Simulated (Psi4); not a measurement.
# Single-point calculation of C3H9Sb (charge +1) (part 1 of 2)

System: C3H9Sb, charge +1, multiplicity 2.
Method: SVWN5/def2-SVP, UKS, core potentials def2 (Psi4 1.11).

The geometry is that of the parent species in another charge or spin state. The geometry comes from this level: PBE0-D4/def2-TZVP.

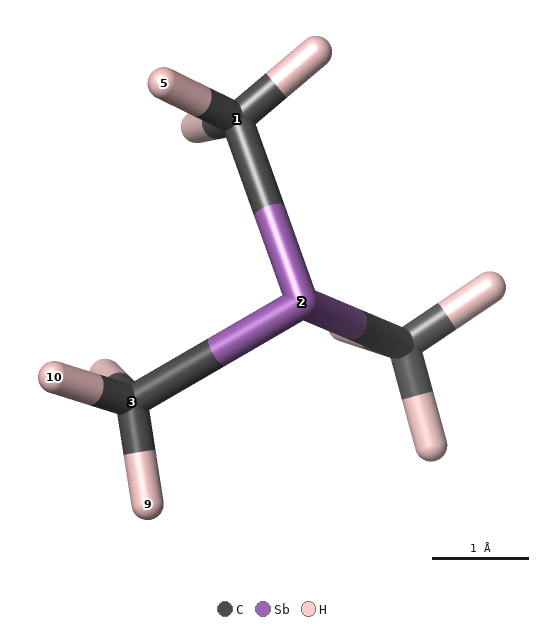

Fig. 1: The input geometry (stick view, seen at a tilt; atoms are numbered from 1 in the order of the input). Sticks mark near contacts.

## Input file (run.py)
```python
import psi4

psi4.set_memory('2200 MB')
psi4.set_num_threads(1)
psi4.set_output_file('output.dat', False)

geom = psi4.geometry("""
1 2
C
Sb 1 2.157047
C 2 2.157039 1 94.61132
C 2 2.157052 3 94.62533 1 -95.0215
H 1 1.090702 2 109.6939 3 72.94266
H 1 1.090983 5 109.38773 2 120.76145
H 1 1.090707 5 108.63651 6 119.34442
H 3 1.090983 2 110.01948 1 47.6505
H 3 1.090705 8 109.38813 2 -120.57106
H 3 1.090715 9 108.63632 8 119.34294
H 4 1.090709 2 109.69601 3 -72.90416
H 4 1.090712 11 108.63572 2 119.89242
H 4 1.090981 11 109.38737 12 119.34362
symmetry c1
""")

psi4.set_options({
    'basis': 'def2-SVP',
    'reference': 'uks',
    'puream': True,
    'e_convergence': 1e-09,
    'd_convergence': 1e-08,
    'scf_type': 'pk',
    'dft_radial_points': 99,
    'dft_spherical_points': 590,
    'maxiter': 100,
})

E, wfn = psi4.energy('scf', dft_functional={"name": "SVWN5", "x_functionals": {"LDA_X": {}}, "c_functionals": {"LDA_C_VWN": {}}}, return_wfn=True)
psi4.oeprop(wfn, 'WIBERG_LOWDIN_INDICES', 'QUADRUPOLE', 'LOWDIN_CHARGES')
print(f'scf energy: {E:.10f} Eh')
```

Hardware: 1 thread of Intel Xeon @ 2.50GHz (Skylake/Cascade Lake), 128 GiB of memory available, shared host.

Command:
```bash
python run.py
```

## Log
```
Psi4 1.11 release

   => Loading Basis Set <=

    Name: DEF2-SVP
    Role: ORBITAL
    Keyword: BASIS

    !!!  WARNING: ECP capability is in beta. Please check occupations closely.  !!!

         ---------------------------------------------------------
                                   SCF
                              UKS Reference
                        1 Threads,   2098 MiB Core
         ---------------------------------------------------------

  ==> Geometry <==

    Molecular point group: c1
    Full point group: C1

    Geometry (in Angstrom), charge = 1, multiplicity = 2:

       Center              X                  Y                   Z               Mass
    ------------   -----------------  -----------------  -----------------  -----------------
         C           -0.200419592527     0.183554310173    -1.987668713840    12.000000000000
         SB          -0.200419592527     0.183554310173     0.169378286160   120.903812000000
         C           -0.200419592527    -1.966502384780     0.342795286512    12.000000000000
         C            1.941355622173     0.372064803829     0.342975677212    12.000000000000
         H           -1.182150801375    -0.117665693852    -2.355229859167     1.007825032230
         H            0.554533993516    -0.509821632636    -2.361190856615     1.007825032230
         H            0.016434713745     1.187322159876    -2.355182079042     1.007825032230
         H            0.557151657621    -2.394296192350    -0.315476819416     1.007825032230
         H            0.012511599115    -2.252261268823     1.373639389585     1.007825032230
         H           -1.181022113034    -2.357265083048     0.068236692321     1.007825032230
         H            2.244691170586     0.183048734613     1.373464198898     1.007825032230
         H            2.244506405192     1.383723387483     0.070396918285     1.007825032230
         H            2.434030802411    -0.343746772109    -0.316663994800     1.007825032230

  Running in c1 symmetry.

  Rotational constants: A =      0.12612  B =      0.12610  C =      0.10003 [cm^-1]
  Rotational constants: A =   3781.08043  B =   3780.45841  C =   2998.67741 [MHz]
  Nuclear repulsion =  208.560496773109492

  Charge       = 1
  Multiplicity = 2
  Electrons    = 49
  Nalpha       = 25
  Nbeta        = 24

  ==> Algorithm <==

  SCF Algorithm Type is PK.
  DIIS enabled.
  MOM disabled.
  Fractional occupation disabled.
  Guess Type is SAD.
  Energy threshold   = 1.00e-09
  Density threshold  = 1.00e-08
  Integral threshold = 1.00e-12

  ==> Primary Basis <==

  Basis Set: DEF2-SVP
    Blend: DEF2-SVP
    Number of shells: 55
    Number of basis functions: 113
    Number of Cartesian functions: 118
    Spherical Harmonics?: true
    Max angular momentum: 2

  Core potential: DEF2-SVP
    Number of shells: 4
    Number of ECP primitives: 18
    Number of ECP core electrons: 28
    Max angular momentum: 3

  ==> DFT Potential <==

   => LibXC <=

    Version 7.1.2

   => Composite Functional: SVWN5 <=

    Slater exchange
    Vosko, Wilk & Nusair (VWN5)

    Deriv               =              1
    GGA                 =          FALSE
    Meta                =          FALSE

    Exchange Hybrid     =          FALSE
    MP2 Hybrid          =          FALSE

   => Exchange Functionals <=

    1.0000         XC_LDA_X

   => Correlation Functionals <=

    1.0000     XC_LDA_C_VWN

   => LibXC Density Thresholds  <==

    XC_LDA_C_VWN:  1.00E-15
    XC_LDA_X:  1.00E-15

   => Molecular Quadrature <=

    Radial Scheme          =       TREUTLER
    Pruning Scheme         =           NONE
    Nuclear Scheme         =       TREUTLER

    Blocking Scheme        =         OCTREE
    BS radius alpha        =              1
    Pruning alpha          =              1
    Radial Points          =             99
    Spherical Points       =            590
    Total Points           =         712133
    Total Blocks           =           4959
    Max Points             =            256
    Max Functions          =            112
    Weights Tolerance      =       1.00E-15

  ==> Integral Setup <==

  Using in-core PK algorithm.
   Calculation information:
      Number of atoms:                  13
      Number of AO shells:              55
      Number of primitives:            104
      Number of atomic orbitals:       118
      Number of basis functions:       113

      Integral cutoff                 1.00e-12
      Number of threads:                 1

  Performing in-core PK
  Using 41492922 doubles for integral storage.
  We computed 1104998 shell quartets total.
  Whereas there are 1186570 unique shell quartets.

  ==> DiskJK: Disk-Based J/K Matrices <==

    J tasked:                  Yes
    K tasked:                   No
    wK tasked:                  No
    Memory [MiB]:             1243
    Schwarz Cutoff:          1E-12

  Cached 50.0% of DFT collocation blocks in 0.216 [GiB].

  Minimum eigenvalue in the overlap matrix is 4.5490428888E-03.
  Reciprocal condition number of the overlap matrix is 8.0003195549E-04.
    Using symmetric orthogonalization.

  ==> Pre-Iterations <==

  SCF Guess: Superposition of Atomic Densities via on-the-fly atomic UHF (no occupation information).

   -------------------------
    Irrep   Nso     Nmo
   -------------------------
     A        113     113
   -------------------------
    Total     113     113
   -------------------------

  ==> Iterations <==

                        Total Energy        Delta E     RMS |[F,P]|

   @UKS iter SAD:  -356.38081754226170   -3.56381e+02   0.00000e+00
   @UKS iter   1:  -357.28239856082911   -9.01581e-01   1.05934e-02 ADIIS/DIIS
   @UKS iter   2:  -355.63855712403074    1.64384e+00   1.59661e-02 ADIIS/DIIS
   @UKS iter   3:  -357.99393082697577   -2.35537e+00   2.33961e-03 ADIIS/DIIS
   @UKS iter   4:  -358.03349836354522   -3.95675e-02   1.35484e-03 ADIIS/DIIS
   @UKS iter   5:  -358.04768574086791   -1.41874e-02   5.68132e-04 ADIIS/DIIS
   @UKS iter   6:  -358.04991897220071   -2.23323e-03   2.21126e-04 ADIIS/DIIS
   @UKS iter   7:  -358.05032984757327   -4.10875e-04   3.30834e-05 DIIS
   @UKS iter   8:  -358.05033822963264   -8.38206e-06   7.45725e-06 DIIS
   @UKS iter   9:  -358.05033848788537   -2.58253e-07   4.71072e-06 DIIS
   @UKS iter  10:  -358.05033865795440   -1.70069e-07   1.46886e-06 DIIS
   @UKS iter  11:  -358.05033867607597   -1.81216e-08   1.47600e-07 DIIS
   @UKS iter  12:  -358.05033867629083   -2.14868e-10   4.04031e-08 DIIS
   @UKS iter  13:  -358.05033867631317   -2.23395e-11   1.23608e-08 DIIS
   @UKS iter  14:  -358.05033867631477   -1.59162e-12   5.77414e-09 DIIS
  Energy and wave function converged.

  ==> Post-Iterations <==

   Electrons on quadrature grid:
      Nalpha   =   24.9999972669 ; deviation = -2.733e-06
      Nbeta    =   23.9999974681 ; deviation = -2.532e-06
      Ntotal   =   48.9999947350 ; deviation = -5.265e-06

   @Spin Contamination Metric:   5.674996128E-04
   @S^2 Expected:                7.500000000E-01
   @S^2 Observed:                7.505674996E-01
   @S   Expected:                5.000000000E-01
   @S   Observed:                5.000000000E-01

    Orbital Energies [Eh]
    ---------------------

    Alpha Occupied:

       1A     -9.981565     2A     -9.981564     3A     -9.981511
       4A     -5.710813     5A     -3.985192     6A     -3.980081
       7A     -3.980081     8A     -1.435184     9A     -1.435183
      10A     -1.434888    11A     -1.429799    12A     -1.429798
      13A     -0.853395    14A     -0.796744    15A     -0.796738
      16A     -0.682463    17A     -0.570074    18A     -0.555324
      19A     -0.555303    20A     -0.544492    21A     -0.544475
      22A     -0.531055    23A     -0.474083    24A     -0.474076
      25A     -0.445173

    Alpha Virtual:

      26A     -0.225124    27A     -0.225117    28A     -0.152452
      29A     -0.136102    30A     -0.090991    31A     -0.070836
      32A     -0.070805    33A     -0.065808    34A     -0.065751
      35A     -0.038875    36A     -0.038732    37A     -0.027357
      38A      0.037683    39A      0.066649    40A      0.066697
      41A      0.088168    42A      0.101057    43A      0.101082
      44A      0.156511    45A      0.258177    46A      0.258235
      47A      0.274508    48A      0.274635    49A      0.318808
      50A      0.327778    51A      0.327873    52A      0.364890
      53A      0.368885    54A      0.414927    55A      0.438929
      56A      0.444489    57A      0.444525    58A      0.476703
      59A      0.476755    60A      0.482711    61A      0.482789
      62A      0.503588    63A      0.503637    64A      0.517525
      65A      0.593380    66A      0.727758    67A      0.727973
      68A      0.921616    69A      0.948172    70A      0.948239
      71A      1.014361    72A      1.014435    73A      1.074421
      74A      1.284960    75A      1.285815    76A      1.285823
      77A      1.457423    78A      1.470463    79A      1.470496
      80A      1.491862    81A      1.512586    82A      1.512627
      83A      1.553231    84A      1.556303    85A      1.556395
      86A      1.678884    87A      1.691912    88A      1.693419
      89A      1.693467    90A      1.716694    91A      1.716726
      92A      1.932250    93A      1.960141    94A      1.960208
      95A      2.152437    96A      2.152474    97A      2.167986
      98A      2.183845    99A      2.192618   100A      2.192672
     101A      2.417010   102A      2.444023   103A      2.444039
     104A      2.629714   105A      2.652179   106A      2.652188
     107A      2.662242   108A      2.662260   109A      2.690740
     110A     18.012060   111A     18.292276   112A     18.292389
     113A     53.998956

    Beta Occupied:

       1A     -9.979832     2A     -9.979830     3A     -9.979778
       4A     -5.708891     5A     -3.981571     6A     -3.978799
       7A     -3.978799     8A     -1.430849     9A     -1.430848
      10A     -1.429556    11A     -1.427758    12A     -1.427757
      13A     -0.846722    14A     -0.792614    15A     -0.792608
      16A     -0.671152    17A     -0.565633    18A     -0.552767
      19A     -0.552748    20A     -0.540040    21A     -0.540025
      22A     -0.529441    23A     -0.467180    24A     -0.467174

    Beta Virtual:

      25A     -0.419175    26A     -0.211956    27A     -0.211947
      28A     -0.142932    29A     -0.133104    30A     -0.087739
      31A     -0.069220    32A     -0.069187    33A     -0.063618
      34A     -0.063557    35A     -0.035276    36A     -0.035129
      37A     -0.026325    38A      0.054628    39A      0.072551
      40A      0.072596    41A      0.106558    42A      0.106694
      43A      0.106721    44A      0.162201    45A      0.265563
      46A      0.265620    47A      0.280151    48A      0.280276
      49A      0.325045    50A      0.333845    51A      0.333951
      52A      0.369797    53A      0.370021    54A      0.419603
      55A      0.441045    56A      0.447368    57A      0.447403
      58A      0.479193    59A      0.479258    60A      0.487605
      61A      0.487702    62A      0.512662    63A      0.512715
      64A      0.519443    65A      0.598244    66A      0.730946
      67A      0.731164    68A      0.924563    69A      0.952106
      70A      0.952173    71A      1.017701    72A      1.017777
      73A      1.079596    74A      1.286690    75A      1.287512
      76A      1.287519    77A      1.462103    78A      1.473047
      79A      1.473080    80A      1.494535    81A      1.514659
      82A      1.514703    83A      1.554775    84A      1.561600
      85A      1.561693    86A      1.684501    87A      1.694309
      88A      1.696116    89A      1.696165    90A      1.721811
      91A      1.721845    92A      1.936525    93A      1.964758
      94A      1.964825    95A      2.156683    96A      2.156724
      97A      2.170939    98A      2.188417    99A      2.195606
     100A      2.195663   101A      2.420261   102A      2.447301
     103A      2.447318   104A      2.634413   105A      2.655916
     106A      2.655925   107A      2.665398   108A      2.665416
     109A      2.692766   110A     18.019109   111A     18.294617
     112A     18.294731   113A     54.000690

    Final Occupation by Irrep:
              A
    DOCC [    24 ]
    SOCC [     1 ]
    NA   [    25 ]
    NB   [    24 ]

  @UKS Final Energy:  -358.05033867631477

   => Energetics <=

    Nuclear Repulsion Energy =            208.5604967731094916
    One-Electron Energy =                -983.1738687762190239
    Two-Electron Energy =                 453.6642998089221237
    DFT Exchange-Correlation Energy =     -37.1012664821273006
    Empirical Dispersion Energy =           0.0000000000000000
    VV10 Nonlocal Energy =                  0.0000000000000000
    Total Energy =                       -358.0503386763147660

  UHF NO Occupations:
  HONO-2 :   23  A 1.9999524
  HONO-1 :   24  A 1.9998725
  HONO-0 :   25  A 1.0000000
  LUNO+0 :   26  A 0.0001275
  LUNO+1 :   27  A 0.0000476
  LUNO+2 :   28  A 0.0000476
  LUNO+3 :   29  A 0.0000132

Computation Completed

Properties will be evaluated at   0.000000,   0.000000,   0.000000 [a0]

Properties computed using the SCF density matrix

 Multipole Moments:

 ------------------------------------------------------------------------------------
     Multipole            Electronic (a.u.)      Nuclear  (a.u.)        Total (a.u.)
 ------------------------------------------------------------------------------------

 L = 1.  Multiply by 2.5417464519 to convert [e a0] to [Debye]
 Dipole X            :        -19.2030854           19.5286857            0.3256003
 Dipole Y            :         17.5871568          -17.8853372           -0.2981804
 Dipole Z            :         16.2291652          -16.5042866           -0.2751214
 Magnitude           :                                                    0.5202104

 ------------------------------------------------------------------------------------

	total time  =         63 seconds =       1.05 minutes

Properties will be evaluated at   0.000000,   0.000000,   0.000000 [a0]
OEProp: No title given, name of density matrix used for the following properties is 'SCF alpha density'

 Multipole Moments:
```

Run time: the Psi4 run behind this (13 atoms in its input) took 65 s on one thread of Intel Xeon Platinum 8259CL (Skylake/Cascade Lake). The machine was shared, so the time is rough.
